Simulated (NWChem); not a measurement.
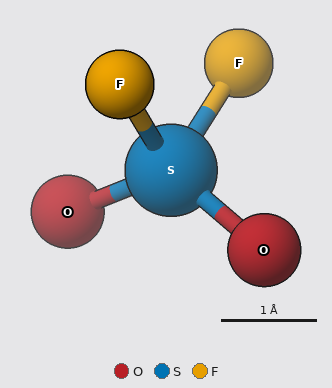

Figure 1. The structure (ball-and-stick view, seen at a tilt).

**Run report: SO$_{2}$F$_{2}$, single-point calculation**

The run: single-point calculation of SO$_{2}$F$_{2}$, SMILES O=S(=O)(F)F. Method and program: revPBE/6-31G*, RKS (NWChem 7.3.0).

The input:
```
start nw
title "F2O2S"
memory 2200 mb

geometry units atomic noautosym nocenter noautoz
  O   -0.73359168  -0.28553762   2.68658584
  S    0.13398158  -0.18311446   0.18118694
  O    2.13463463  -1.62932186  -0.79126612
  F   -2.15598854  -0.50569071  -1.58249445
  F    0.62096400   2.60366465  -0.49401220
end

basis spherical bse
  * library 6-31G*
end

dft
  xc revpbe cpbe96
  grid fine
  convergence energy 1e-08
  maxiter 100
  mulliken
  print low
end

task dft energy
```

Machine: 1 thread of Intel Xeon @ 2.50GHz (Skylake/Cascade Lake), 16 GiB of memory available, shared host.

Command:
```bash
nwchem nw.nw > nw.out
```

Log:
```
Northwest Computational Chemistry Package (NWChem) 7.3.0
             --------------------------------------------------------

           Job information
           ---------------

    nwchem branch   = 7.3.0
    use scalapack   = T
    input           = nw.nw
    prefix          = nw.
    data base       = ./nw.db
    status          = startup
    nproc           =        1

           Memory information
           ------------------

    heap     =     72089600 doubles =      550.0 Mbytes
    stack    =     72089597 doubles =      550.0 Mbytes
    global   =    144179200 doubles =     1100.0 Mbytes (distinct from heap & stack)
    total    =    288358397 doubles =     2200.0 Mbytes
    verify   = yes
    hardfail = no

           Directory information
           ---------------------

  0 permanent = .
  0 scratch   = .

                                NWChem Input Module
                                -------------------

                                       F2O2S
                                       -----

                             Geometry "geometry" -> ""
                             -------------------------

 Output coordinates in a.u. (scale by  1.000000000 to convert to a.u.)

  No.       Tag          Charge          X              Y              Z
 ---- ---------------- ---------- -------------- -------------- --------------
    1 O                    8.0000    -0.73359168    -0.28553762     2.68658584
    2 S                   16.0000     0.13398158    -0.18311446     0.18118694
    3 O                    8.0000     2.13463463    -1.62932186    -0.79126612
    4 F                    9.0000    -2.15598854    -0.50569071    -1.58249445
    5 F                    9.0000     0.62096400     2.60366465    -0.49401220

      Atomic Mass
      -----------

      O                 15.994910
      S                 31.972070
      F                 18.998400

 Effective nuclear repulsion energy (a.u.)     291.8360814123

            Nuclear Dipole moment (a.u.)
            ----------------------------
        X                 Y               Z
 ---------------- ---------------- ----------------
    -0.4631719800     0.6330582600    -0.6270110500

            XYZ format geometry
            -------------------
     5
 geometry
 O                    -0.38820003    -0.15110001     1.42168010
 S                     0.07090000    -0.09690001     0.09588001
 O                     1.12960008    -0.86220006    -0.41872003
 F                    -1.14090008    -0.26760002    -0.83742006
 F                     0.32860002     1.37780010    -0.26142002

 ==============================================================================
                                internuclear distances
 ------------------------------------------------------------------------------
       center one      |      center two      | atomic units |       a.u.
 ------------------------------------------------------------------------------
    2 S                |   1 O                |     2.65334  |     2.65334
    3 O                |   2 S                |     2.65326  |     2.65326
    4 F                |   2 S                |     2.90837  |     2.90837
    5 F                |   2 S                |     2.90847  |     2.90847
 ------------------------------------------------------------------------------
                         number of included internuclear distances:          4
 ==============================================================================

 ==============================================================================
                                 internuclear angles
 ------------------------------------------------------------------------------
        center 1       |       center 2       |       center 3       |  degrees
 ------------------------------------------------------------------------------
    1 O                |   2 S                |   3 O                |   124.86
    1 O                |   2 S                |   4 F                |   108.11
    1 O                |   2 S                |   5 F                |   108.12
    3 O                |   2 S                |   4 F                |   108.12
    3 O                |   2 S                |   5 F                |   108.11
    4 F                |   2 S                |   5 F                |    95.59
 ------------------------------------------------------------------------------
                            number of included internuclear angles:          6
 ==============================================================================

 Summary of "ao basis" -> "" (spherical)
 ------------------------------------------------------------------------------
       Tag                 Description            Shells   Functions and Types
 ---------------- ------------------------------  ------  ---------------------
 *                           6-31G*                   on all atoms

  pbe96 is a nonlocal functional; adding pw91lda local functional.

                                 NWChem DFT Module
                                 -----------------

                                       F2O2S

                      Basis "ao basis" -> "ao basis" (spherical)
                      -----
  [basis functions not shown]

 Summary of "ao basis" -> "ao basis" (spherical)
 ------------------------------------------------------------------------------
       Tag                 Description            Shells   Functions and Types
 ---------------- ------------------------------  ------  ---------------------
 O                           6-31G*                  6       14   3s2p1d
 S                           6-31G*                  8       18   4s3p1d
 F                           6-31G*                  6       14   3s2p1d

  Caching 1-el integrals
   Time after variat. SCF:      0.4

     ---------------------------------------------
      Total Density - Mulliken Population Analysis
     ---------------------------------------------

    Atom       Charge   Shell Charges
 -----------   ------   -------------------------------------------------------
    1 O    8     8.86   2.00  0.96  3.07  0.91  1.89  0.02
    2 S   16    13.39   2.00  2.00  5.97  0.91  1.76  0.01  0.29  0.45
    3 O    8     8.86   2.00  0.96  3.07  0.91  1.89  0.02
    4 F    9     9.45   2.00  0.94  3.36  1.00  2.13  0.01
    5 F    9     9.45   2.00  0.94  3.36  1.00  2.13  0.01
   Time prior to 1st pass:      0.4

           Memory utilization after 1st SCF pass:
           Heap Space remaining (MW):       37.14            37143080
          Stack Space remaining (MW):       72.09            72089052

   convergence    iter        energy       DeltaE   RMS-Dens  Diis-err    time
 ---------------- ----- ----------------- --------- --------- ---------  ------
 d= 0,ls=0.0,diis     1   -747.7627437660 -1.04D+03  4.19D-02  2.55D+00     1.8
 d= 0,ls=0.0,diis     2   -746.9328925212  8.30D-01  2.95D-02  1.17D+01     3.1
 d= 0,ls=0.0,diis     3   -748.0106023072 -1.08D+00  5.61D-03  3.03D-01     4.4
 d= 0,ls=0.0,diis     4   -748.0313115971 -2.07D-02  1.99D-03  9.71D-02     5.7
 d= 0,ls=0.0,diis     5   -748.0392366125 -7.93D-03  3.97D-04  3.49D-03     7.1
  Resetting Diis
 d= 0,ls=0.0,diis     6   -748.0395195568 -2.83D-04  5.03D-05  2.12D-05     8.4
 d= 0,ls=0.0,diis     7   -748.0395218286 -2.27D-06  7.17D-06  1.61D-07     9.7
 d= 0,ls=0.0,diis     8   -748.0395217972  3.14D-08  6.18D-06  4.86D-07    11.1
 d= 0,ls=0.0,diis     9   -748.0395218393 -4.20D-08  1.77D-06  5.13D-08    12.4
 d= 0,ls=0.0,diis    10   -748.0395218441 -4.83D-09  3.84D-07  2.99D-09    13.7

         Total DFT energy =     -748.039521844094
      One electron energy =    -1613.029335814615
           Coulomb energy =      636.938695614377
    Exchange-Corr. energy =      -63.784963056197
 Nuclear repulsion energy =      291.836081412341

 Numeric. integr. density =       49.999999797104

     Total iterative time =     13.3s

     ---------------------------------------------
      Total Density - Mulliken Population Analysis
     ---------------------------------------------

    Atom       Charge   Shell Charges
 -----------   ------   -------------------------------------------------------
    1 O    8     8.39   2.00  0.95  2.86  0.93  1.62  0.03
    2 S   16    14.74   2.00  1.99  5.96  1.20  2.51 -0.07  0.38  0.76
    3 O    8     8.39   2.00  0.95  2.86  0.93  1.62  0.03
    4 F    9     9.24   2.00  0.95  3.29  1.02  1.97  0.02
    5 F    9     9.24   2.00  0.95  3.29  1.02  1.97  0.02

     -------------------------------------------
      Total Density - Lowdin Population Analysis
     -------------------------------------------

    Atom       Charge   Shell Charges
 -----------   ------   -------------------------------------------------------
    1 O    8     8.44   1.99  0.91  2.74  0.75  1.97  0.07
    2 S   16    14.69   2.00  1.97  5.87  0.71  1.97  0.28  0.92  0.96
    3 O    8     8.44   1.99  0.91  2.74  0.75  1.97  0.07
    4 F    9     9.21   1.99  0.96  3.17  0.86  2.18  0.04
    5 F    9     9.21   1.99  0.96  3.17  0.86  2.18  0.04

 Task  times  cpu:       13.7s     wall:       13.7s
 Total times  cpu:       13.7s     wall:       13.7s
```

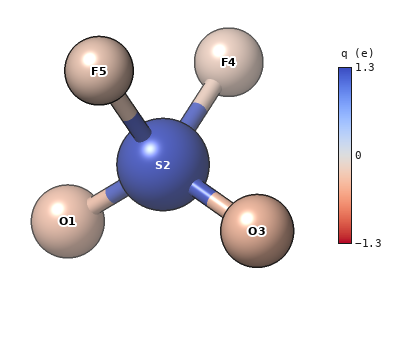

Figure 2. Mulliken charges, as the colour of each atom (ball-and-stick view, seen at a tilt; atoms are numbered from 1 in the order of the input). By element: O −0.39, S +1.26 and F −0.24 e.

Key numbers:

```json
{"quantity": "outcome", "value": "converged"}
{"quantity": "total energy", "value": "−748.039522 hartree"}
{"quantity": "wall time", "value": "14 s"}
{"quantity": "peak memory", "value": "0.11 GiB"}
```
